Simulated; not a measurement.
# H₅OSbSeSi (SMILES [OH][SbH][SiH2][SeH]): what the fields show

The calculation's input:

```
crystal:
  periodic: [false, false, false]
  atoms:
    - {symbol: O, position_ang: [-0.975011, 1.274464, -1.090890]}
    - {symbol: Sb, position_ang: [0.924142, 0.698043, -1.250691]}
    - {symbol: Si, position_ang: [0.625773, -1.149778, 0.545500]}
    - {symbol: Se, position_ang: [-1.184684, -0.566786, 1.787452]}
    - {symbol: H, position_ang: [-1.385309, 1.311641, -1.958816]}
    - {symbol: H, position_ang: [1.452378, 1.784327, -0.039147]}
    - {symbol: H, position_ang: [1.832857, -1.231066, 1.410526]}
    - {symbol: H, position_ang: [0.455629, -2.473994, -0.113062]}
    - {symbol: H, position_ang: [-1.657273, 0.306949, 0.692029]}
basis:
  gaussian: {orbitals: def2-TZVPP}
hamiltonian: {xc: pbe0, dispersion: d4}
output: {orbitals: {seedname: orbitals}}
```

Command:

```sh
dft run in.yaml --threads 4 --pin off --events-out ev --progress --plain --max-ram 10444MiB
```

Geometry: PBE0-D4/def2-TZVP; core potentials replace the inner electrons of Sb.

Theory: RKS PBE0-D4/def2-TZVPP.

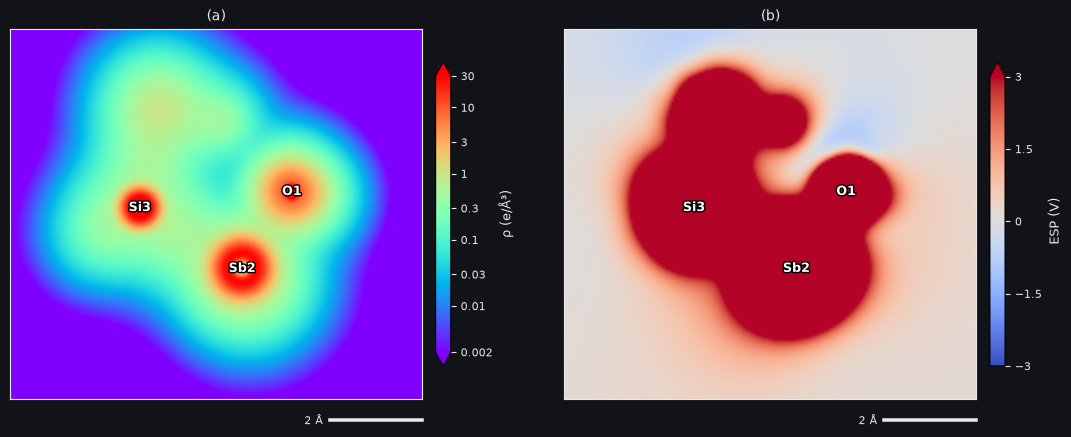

Figure 1. (a) electron density; (b) electrostatic potential on the plane of atoms O1, Sb2 and Si3.

### Describe what can be read from this map.

- The plane passes through O, Sb and Si nuclei.
- Sb–O (1.99 Å): the density is about 0.8 e/Å³ at the midpoint.
- Si–Sb (2.59 Å): ρ is about 0.53 e/Å³ halfway.
- In this plane, outside the dense part of the molecule, the potential is most negative (−0.8 V) near O1.

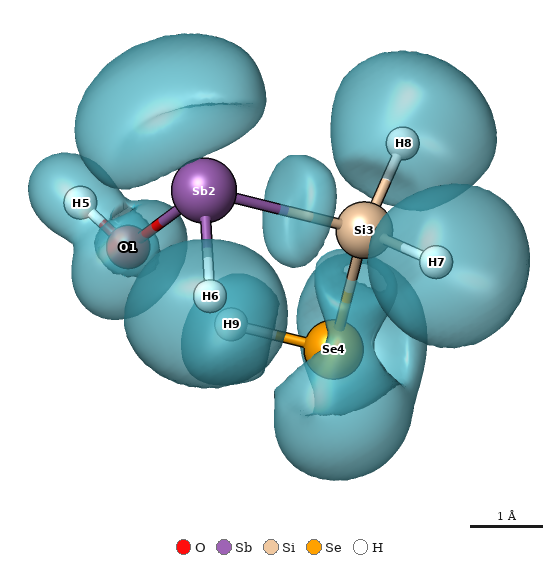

Figure 2. Isosurface of the electron localisation function at 0.75 (cyan), seen from one side. Only the valence region is drawn (cores and ρ < 0.01 e/Å³ removed).

### Identify the bonds, lone pairs and shells in this picture.

At this value the surface marks out one region between bonded Sb–Si atoms (shared pairs), four regions around hydrogen nuclei, one region on Se in which the atom's valence shell and bonds are merged, one lobe on Sb, pointing away from the bonds (lone pairs) and one joined region spread over several atoms (H, O), in which their bonds and any lone pairs are merged. Profiles from the grid: Sb–O (1.99 Å): the ELF peaks at about 0.85 in the valence shell of O, 0.6 Å from its nucleus, and drops to about 0.15 between the two atoms. Si–Se (2.27 Å): the ELF peaks at about 0.90 between the atoms: a shared electron pair.

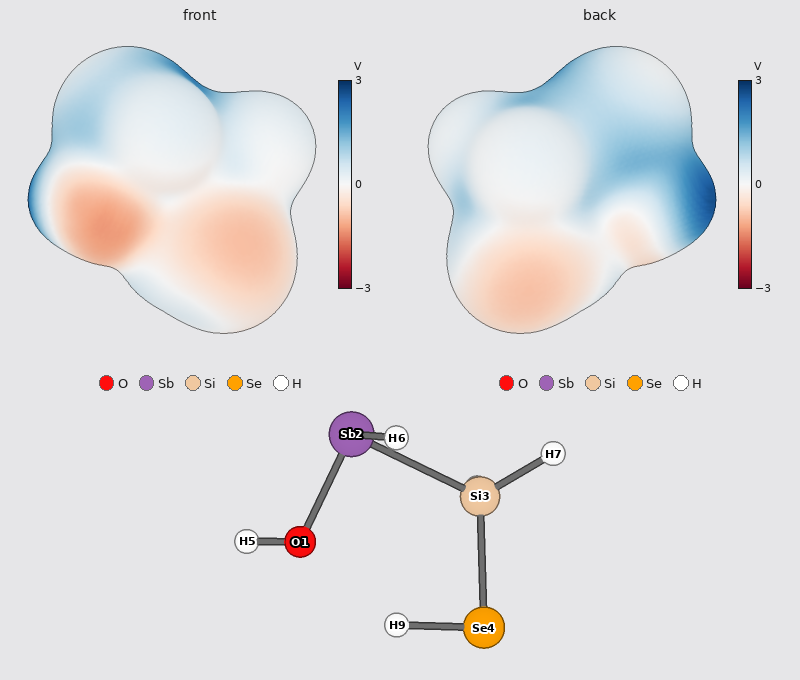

Figure 3. The molecular electrostatic potential painted on the density surface at 0.002 e/bohr³, seen from the front and from behind; red is negative and blue positive. The bare structure is drawn below in the same view.

### Describe the electrostatic potential map.

The most negative region (about −1.2 V) lies over O1, the most positive (about +2.5 V) over H5. O1 is a likely acceptor of a hydrogen bond.

The PBE0-D4/def2-TZVPP single point behind this (9 atoms in its input) took 1.8 s (wall time) on 4 threads of AMD EPYC 9R45. The host was shared with other jobs. The program was a development build.
